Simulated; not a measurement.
## Nudged elastic band, with input and output: CH$_{4}$N$_{2}$SSi (part 2 of 2)

The same run, continued: CH$_{4}$N$_{2}$SSi; RKS CAM-B3LYP-D4/def2-SVP. The run did not end well. One setting was made poor on purpose. It belongs to a series of runs on one base structure; here: band between the two ends.

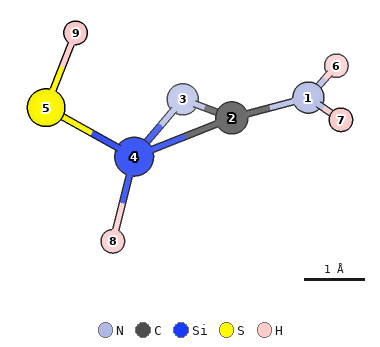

Fig. 1: The input geometry (ball-and-stick view, seen at a tilt; atoms are numbered from 1 in the order of the input).

The last band as extended XYZ, continued:
```
9
Properties=species:S:1:pos:R:3:forces:R:3 image=2 energy=-22782.73787
N    -1.2692    0.3834    1.5243   -0.0372  -0.2022   0.0980
C    -0.5594   -0.2311    0.5744    0.0093  -0.2788   0.0119
N     0.5280   -0.9440    0.6539   -0.1866   0.0195  -0.1178
Si    0.1092   -0.6476   -1.0221    1.4387   1.4484  -0.5894
S     1.4089    0.8446   -2.0309    0.0454   0.7911   0.6632
H    -0.9117    0.3678    2.4788   -0.1153  -0.0407  -0.1421
H    -2.0235    1.0088    1.2886   -0.0532   0.0794  -0.0145
H     0.4825   -1.2075   -2.3239   -1.4709  -2.0292   0.0803
H     2.3236    0.3793   -1.1602    0.3697   0.2124   0.0105
9
Properties=species:S:1:pos:R:3:forces:R:3 image=3 energy=-22782.11533
N    -1.2280    0.4252    1.5249   -0.1894   0.4739   0.3672
C    -0.5267   -0.2077    0.5993    0.0335  -0.1309   0.3693
N     0.5541   -0.9164    0.6876   -0.1697   0.0380  -0.0982
Si   -0.1976   -1.0294   -0.9278   -0.9026  -1.4555   0.0861
S     1.3723    0.6752   -2.1812    0.2465  -0.2137  -0.4663
H    -0.8972    0.3676    2.4772   -0.0088   0.2021   0.3175
H    -2.0393    0.9827    1.2984    0.0014  -0.0793   0.0347
H     0.8201   -0.7015   -2.3204    1.1638   1.2760  -0.3353
H     2.2307    0.3581   -1.1750   -0.1747  -0.1105  -0.2750
9
Properties=species:S:1:pos:R:3:forces:R:3 image=4 energy=-22783.04258
N    -1.2360    0.4482    1.6093   -0.0541   0.1298   0.0087
C    -0.7082   -0.3240    0.6636    0.1961  -0.1351   0.1469
N     0.4276   -0.9684    0.6496   -0.2300   0.0388   0.0001
Si   -0.4869   -1.2988   -0.8346   -0.1377  -0.2076  -0.0842
S     1.5210    0.7063   -2.3448    0.0426   0.0400  -0.0255
H    -0.7366    0.5895    2.4809    0.0466   0.0874   0.0341
H    -2.1000    0.9445    1.4463   -0.0446  -0.0269   0.0785
H     1.2700   -0.6078   -2.5171    0.1725   0.0400  -0.1807
H     2.1375    0.4643   -1.1702    0.0086   0.0336   0.0221
9
Properties=species:S:1:pos:R:3:forces:R:3 image=5 energy=-22783.17505
N    -1.1960    0.5197    1.6800    0.0047  -0.0126  -0.0699
C    -0.8311   -0.2868    0.6816    0.0006  -0.0165  -0.0076
N     0.2728   -0.9578    0.5190   -0.0127  -0.0039  -0.0103
Si   -0.7970   -1.2251   -0.8748   -0.0152  -0.0068   0.0217
S     1.5600    0.5956   -2.3346    0.0049  -0.0695  -0.0009
H    -0.5675    0.6722    2.4624    0.0063   0.0203   0.0279
H    -2.0891    0.9898    1.6632   -0.0123   0.0173   0.0501
H     1.8401   -0.6571   -2.7539    0.0273   0.0754   0.0052
H     1.8962    0.3033   -1.0598   -0.0036  -0.0036  -0.0160
9
Properties=species:S:1:pos:R:3:forces:R:3 image=6 energy=-22783.19241
N    -1.2163    0.5121    1.7720   -0.0013   0.0070  -0.0083
C    -0.9778   -0.1878    0.6649   -0.0492   0.0114   0.0120
N     0.1414   -0.7046    0.2348    0.0121  -0.0048  -0.0041
Si   -1.1352   -1.0197   -0.9453    0.0017  -0.0069  -0.0065
S     1.9782    0.4807   -2.3220    0.0036  -0.0127   0.0212
H    -0.4604    0.7092    2.4216    0.0080   0.0058   0.0007
H    -2.1379    0.8760    1.9701    0.0106  -0.0115   0.0144
H     2.1481   -0.7821   -2.7620    0.0100   0.0069   0.0025
H     1.7483    0.0700   -1.0512    0.0046   0.0047  -0.0318
9
Properties=species:S:1:pos:R:3:forces:R:3 image=7 energy=-22783.20443
N    -1.1871    0.4981    1.8062   -0.0007  -0.0002  -0.0019
C    -1.1268   -0.1297    0.6358   -0.0063   0.0020   0.0079
N    -0.0771   -0.5146   -0.0427   -0.0100   0.0014  -0.0029
Si   -1.5290   -0.9356   -0.9470    0.0035   0.0020   0.0027
S     2.3194    0.3921   -2.2346   -0.0004  -0.0006   0.0012
H    -0.3304    0.7440    2.2950   -0.0010   0.0004  -0.0044
H    -2.0737    0.7505    2.2201    0.0084  -0.0049  -0.0005
H     2.4764   -0.8890   -2.6217    0.0061  -0.0011   0.0020
H     1.6167    0.0379   -1.1282    0.0003   0.0011  -0.0042
9
Properties=species:S:1:pos:R:3:forces:R:3 image=8 energy=-22783.21211
N    -1.1078    0.4686    1.7897   -0.0028  -0.0349  -0.0726
C    -1.2399   -0.0988    0.5930    0.1529  -0.0105  -0.0954
N    -0.3199   -0.3574   -0.3070   -0.2478   0.0176   0.1264
Si   -1.8864   -0.8816   -0.9236    0.0861   0.0496   0.0922
S     2.5095    0.3369   -2.1015   -0.0676  -0.0347   0.0608
H    -0.1889    0.7684    2.1100   -0.0758  -0.0182  -0.0158
H    -1.9093    0.6177    2.3899    0.0782  -0.0103  -0.0448
H     2.7537   -0.9712   -2.3165    0.0019   0.0134   0.0020
H     1.4776    0.0713   -1.2509    0.0750   0.0281  -0.0528
```

The run was set up as follows.

Input file:
```yaml
crystal:
  periodic: [false, false, false]
  atoms:
    - { symbol: "N", position_ang: [-1.15916, 0.423099, 1.442316] }
    - { symbol: C, position_ang: [-0.418155, -0.166028, 0.494876] }
    - { symbol: "N", position_ang: [0.505764, -1.079685, 0.612041] }
    - { symbol: Si, position_ang: [0.330076, -0.596877, -1.06252] }
    - { symbol: S, position_ang: [1.820406, 0.531268, -2.078701] }
    - { symbol: H, position_ang: [-1.066605, 0.114116, 2.40517] }
    - { symbol: H, position_ang: [-1.89524, 1.070057, 1.202552] }
    - { symbol: H, position_ang: [-0.327107, -1.442165, -2.08034] }
    - { symbol: H, position_ang: [2.298421, 1.100013, -0.952393] }
basis:
  gaussian: { orbitals: def2-SVP }
hamiltonian:
  xc: cam_b3lyp
  dispersion: d4
neb:
  order_check: false
  images: 7
  f_tol: 0.05
  max_iterations: 10
  final_atoms:
    - { symbol: "N", position_ang: [-1.10780665, 0.46855409, 1.78969061] }
    - { symbol: C, position_ang: [-1.23994358, -0.09884244, 0.59304509] }
    - { symbol: "N", position_ang: [-0.31990959, -0.35741268, -0.30702868] }
    - { symbol: Si, position_ang: [-1.88640015, -0.88159154, -0.92364834] }
    - { symbol: S, position_ang: [2.50947662, 0.33694754, -2.10151692] }
    - { symbol: H, position_ang: [-0.18891565, 0.76838671, 2.10998291] }
    - { symbol: H, position_ang: [-1.90932658, 0.61768635, 2.38986925] }
    - { symbol: H, position_ang: [2.75367409, -0.97121705, -2.31648484] }
    - { symbol: H, position_ang: [1.47755149, 0.07128701, -1.25090808] }
  initial_path:
    images:
      - { positions_ang: [[-1.15916, 0.423099, 1.442316], [-0.418155, -0.166028, 0.494876], [0.505764, -1.079685, 0.612041], [0.330076, -0.596877, -1.06252], [1.820406, 0.531268, -2.078701], [-1.066605, 0.114116, 2.40517], [-1.89524, 1.070057, 1.202552], [-0.327107, -1.442165, -2.08034], [2.298421, 1.100013, -0.952393]] }
      - { positions_ang: [[-1.1901819, 0.37243777, 1.4663968], [-0.42825572, -0.2014097, 0.54276542], [0.54784118, -1.0054538, 0.64824345], [0.25596285, -0.64219966, -1.03273162], [1.67735681, 0.52989634, -2.05920069], [-1.03372028, 0.21724516, 2.40662074], [-1.90581555, 1.04409402, 1.18956327], [-0.12360242, -1.29355399, -2.19494615], [2.28881502, 0.93274187, -0.98371022]] }
      - { positions_ang: [[-1.2212038, 0.32177655, 1.4904776], [-0.43835643, -0.23679141, 0.59065483], [0.58991837, -0.9312226, 0.68444591], [0.1818497, -0.68752232, -1.00294323], [1.53430762, 0.52852467, -2.03970038], [-1.00083556, 0.32037431, 2.40807147], [-1.9163911, 1.01813103, 1.17657454], [0.07990216, -1.14494297, -2.3095523], [2.27920904, 0.76547073, -1.01502745]] }
      - { positions_ang: [[-1.2522257, 0.27111532, 1.5145584], [-0.44845715, -0.27217311, 0.63854425], [0.63199555, -0.85699141, 0.72064836], [0.10773655, -0.73284497, -0.97315485], [1.39125844, 0.52715301, -2.02020006], [-0.96795084, 0.42350347, 2.40952221], [-1.92696665, 0.99216805, 1.16358581], [0.28340673, -0.99633196, -2.42415845], [2.26960306, 0.5981996, -1.04634467]] }
      - { positions_ang: [[-1.2832476, 0.2204541, 1.53863921], [-0.45855786, -0.30755482, 0.68643366], [0.67407274, -0.78276021, 0.75685082], [0.0336234, -0.77816763, -0.94336646], [1.24820925, 0.52578135, -2.00069975], [-0.93506612, 0.52663262, 2.41097294], [-1.9375422, 0.96620507, 1.15059709], [0.48691131, -0.84772094, -2.5387646], [2.25999708, 0.43092847, -1.07766189]] }
      - { positions_ang: [[-1.23938736, 0.2824791, 1.60140206], [-0.65390429, -0.25537672, 0.66308652], [0.42557716, -0.67642333, 0.49088094], [-0.44638249, -0.80402361, -0.93843693], [1.56352609, 0.4785729, -2.02590404], [-0.7485285, 0.58707114, 2.33572544], [-1.93048829, 0.87907539, 1.46041513], [1.05360201, -0.87859497, -2.48319466], [2.06438568, 0.3410181, -1.12097344]] }
      - { positions_ang: [[-1.19552712, 0.34450409, 1.66416491], [-0.84925072, -0.20319863, 0.63973937], [0.17708157, -0.57008644, 0.22491107], [-0.92638837, -0.82987959, -0.9335074], [1.87884294, 0.43136445, -2.05110834], [-0.56199089, 0.64750966, 2.26047793], [-1.92343439, 0.79194571, 1.77023317], [1.6202927, -0.90946899, -2.42762472], [1.86877428, 0.25110774, -1.16428498]] }
      - { positions_ang: [[-1.15166689, 0.40652909, 1.72692776], [-1.04459715, -0.15102054, 0.61639223], [-0.07141401, -0.46374956, -0.04105881], [-1.40639426, -0.85573557, -0.92857787], [2.19415978, 0.38415599, -2.07631263], [-0.37545327, 0.70794819, 2.18523042], [-1.91638049, 0.70481603, 2.08005121], [2.1869834, -0.94034302, -2.37205478], [1.67316289, 0.16119738, -1.20759653]] }
      - { positions_ang: [[-1.10780665, 0.46855409, 1.78969061], [-1.23994358, -0.09884244, 0.59304509], [-0.31990959, -0.35741268, -0.30702868], [-1.88640015, -0.88159154, -0.92364834], [2.50947662, 0.33694754, -2.10151692], [-0.18891565, 0.76838671, 2.10998291], [-1.90932658, 0.61768635, 2.38986925], [2.75367409, -0.97121705, -2.31648484], [1.47755149, 0.07128701, -1.25090808]] }
```

Run as:
```bash
dft run input.yaml --threads 2 --pin off --max-ram 3072MiB --backend cpu --events-out ev --progress --plain --runs-dir out
```

Outcome:

```tsv
quantity	value
outcome	not converged
highest image above the start (band not converged)	2.239 eV
highest image above the end	1.097 eV
hardware	2 threads of INTEL XEON PLATINUM @ 2.30GHz (Emerald Rapids), 24 GiB of memory available, shared host
wall time	2 min (CPU time 3.8 min)
peak memory	0.27 GiB
```

Diagnosis:

The run did not converge: “NEB band did not converge after 10 iterations: max|band force component| = 1.38e0 eV/Å (threshold 5.0e-2); raise `neb.max_iterations` in a new run, which can start from the last band evaluated (`neb.initial_path`, with `crystal.atoms` and `neb.final_atoms` set to its first and last images), add images, or start from endpoints closer to local minima …” Its last values aren't those of a finished run. A deliberately poor setting: few iterations.
